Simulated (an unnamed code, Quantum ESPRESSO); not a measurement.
**GaSb (001), zinc blende: a film clamped to its substrate**

A thin film takes the in-plane lattice of its substrate and is free along the normal. How do the free axis and the stress follow the misfit? The strained cell has c along the film normal; unstrained it is a = 4.3234 Å, b = 4.3234 Å, c = 6.1143 Å, α = 90.00°, β = 90.00°, γ = 90.00°, with 4 atoms.

Calculated with Quantum ESPRESSO 7.5, PBEsol, PseudoDojo 0.4.1 norm-conserving potentials, cutoff 1170 eV, Fermi–Dirac smearing 0.02 eV, k-mesh 7×7×5, no spin polarisation, no spin-orbit coupling.

Relaxed positions at 0 %:

```csv
atom,x,y,z
Sb,0.5000,0.0000,0.7500
Sb,0.0000,0.5000,0.2500
Ga,0.0000,0.0000,0.0000
Ga,0.5000,0.5000,0.5000
```

```
ε∥ (%)   a (Å)   c (Å)  ε⊥ (%)  σ (GPa, tension positive)
    −3  4.1937  6.2683   2.520                      −2.92
    −2  4.2370  6.2150   1.647                      −1.90
    −1  4.2802  6.1621   0.782                      −0.95
     0  4.3234  6.1097  −0.074                      −0.08
     1  4.3667  6.0510  −1.035                       0.69
     3  4.4531  5.9356  −2.922                       2.14
```

**Question.** A film of this kind shows the reflection with d = c/4 at 2θ = 61.871° (Cu Kα1, λ = 1.5406 Å). What are its in-plane strain and stress?

Least squares with y = y0 + y1 ε + y2 ε² (ε in %) gives ε⊥ = −0.103 + (−0.9056) ε + (−0.0114) ε² and σ = −0.09 + (0.841) ε + (−0.033) ε² GPa. The linear terms put the ratio of free to applied strain at −0.906 and the biaxial modulus at 84 GPa.

Bragg's law gives c = 4λ/(2 sin θ) = 5.9937 Å, so ε⊥ = −1.972 %. Solving the quadratic for the root near zero gives ε∥ = 2.01 % and σ = 1.47 GPa. The run was made at +2 % and its stress is 1.44 GPa.

For a cubic crystal strained in (001), ε⊥/ε∥ = −R with R = 2C12/C11, the modulus is C11 + C12 − 2C12²/C11 = C11(1 + R/2 − R²/2), so C11 = 81 GPa and C12 = 37 GPa.

The negative ε² term means that the crystal stiffens in compression and softens in tension.

The same fit over all rows at other levels or in other programs gives the strain ratio = −0.899 with PBEsol (Quantum ESPRESSO, GBRV), −0.913 with LDA (Quantum ESPRESSO, GBRV) and −0.905 with PBEsol (unnamed code).

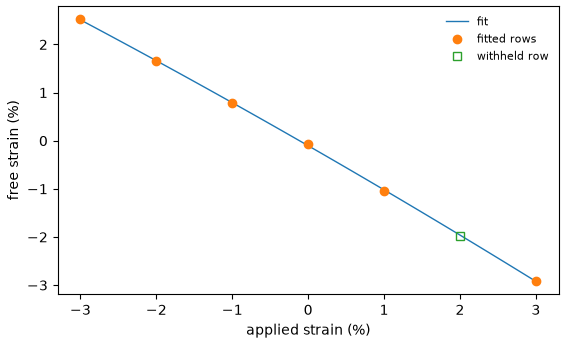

The fitted law, the rows behind it and the withheld row.

Wall times in the study that this comes from, which may hold more runs than are used here (GaSb), on shared hosts:

| program | run | level | atoms | k-mesh | cutoff | hardware | runs | wall time |
| --- | --- | --- | --- | --- | --- | --- | --- | --- |
| unnamed code | cell relaxation | PBEsol | 2 | 8×8×8 | 600 eV | 8 threads of Arm Neoverse V1 | 1 | 3.9 s |
| unnamed code | cell relaxation | PBEsol | 4 | 7×7×5 | 600 eV | 8 threads of Arm Neoverse V1 | 1 | 9.4 s |
| unnamed code | cell relaxation and bands | PBEsol | 4 | 7×7×5 | 600 eV | 8 threads of Arm Neoverse V1 | 6 | 15 to 17 s each |

[Logs are printed without paths, hosts, clocks, repeated set-up lines and the standing remarks that a program may print on its own settings, such as how far it seeks lower states.]
